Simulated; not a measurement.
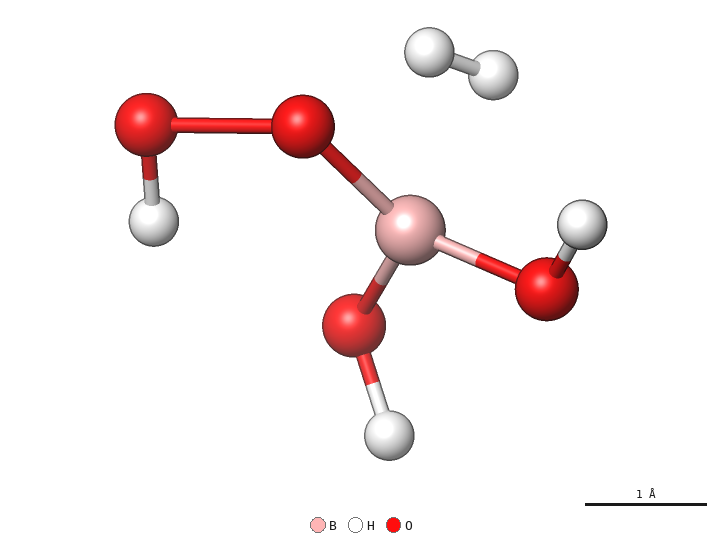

The structure as it stands in the input.

Input:

```yaml
crystal:
  periodic: [false, false, false]
  atoms:
    - {symbol: B, position_ang: [-0.217983, -0.191013, 0.124050]}
    - {symbol: H, position_ang: [-0.289652, 1.228808, 1.046442]}
    - {symbol: O, position_ang: [0.996749, -0.721420, 0.574365]}
    - {symbol: O, position_ang: [-1.368112, -0.846937, 0.581551]}
    - {symbol: H, position_ang: [-0.279865, 1.335443, 0.345384]}
    - {symbol: O, position_ang: [-0.238033, 0.535265, -1.066295]}
    - {symbol: O, position_ang: [1.090416, 0.727661, -1.604763]}
    - {symbol: H, position_ang: [0.919959, -1.633650, 0.861029]}
    - {symbol: H, position_ang: [-2.193588, -0.493516, 0.244578]}
    - {symbol: H, position_ang: [1.580008, 0.059260, -1.106440]}
basis:
  gaussian: {orbitals: def2-TZVP}
hamiltonian: {xc: pbe0, dispersion: d4}
relax: {f_tol: 0.005, max_steps: 200}
```

Output (its end):

```
mean field -8940.85422163 eV, -328.5703323163 hartree, gradient 8.5e-6 eV, S^2 0.000000; 1 other end points of the search recorded, 0 dependent functions left out
the calculation of the forces begins
reference -8940.85425097 eV, -328.5703333945 hartree; 21, 21 occupied and 164, 164 virtual orbitals, 993 factors
Total energy: -8940.96820109 eV, -328.5745209841 hartree
Atom 0 at    -0.326868    -0.781447    -0.161370 Å, force    -0.002384     0.000006    -0.000423 eV/Å
Atom 1 at     0.114994     2.485341     1.465867 Å, force    -0.000120     0.000123     0.000248 eV/Å
Atom 2 at     0.899622    -1.081352     0.353405 Å, force     0.002160     0.000629    -0.000659 eV/Å
Atom 3 at    -1.452307    -1.437486     0.225366 Å, force    -0.000135     0.000179     0.000342 eV/Å
Atom 4 at     0.258319     2.336052     0.747840 Å, force     0.000056    -0.000111    -0.000243 eV/Å
Atom 5 at    -0.417469     0.206035    -1.107888 Å, force     0.002297    -0.000179     0.000747 eV/Å
Atom 6 at     0.817596     0.842919    -1.416098 Å, force    -0.001756    -0.001188     0.001008 eV/Å
Atom 7 at     0.886544    -1.784627     1.004985 Å, force    -0.001140     0.000299    -0.000299 eV/Å
Atom 8 at    -2.245752    -1.119943    -0.212445 Å, force     0.000293    -0.000131    -0.000231 eV/Å
Atom 9 at     1.465219     0.334409    -0.899761 Å, force     0.000729     0.000372    -0.000491 eV/Å
Dipole moment:    -0.031074    -0.396407     0.313374 e Å
```

The PBE0-D4/def2-TZVP run behind this (10 atoms in its input) took 53 s on 4 threads (processor not recorded). The program was a development build.
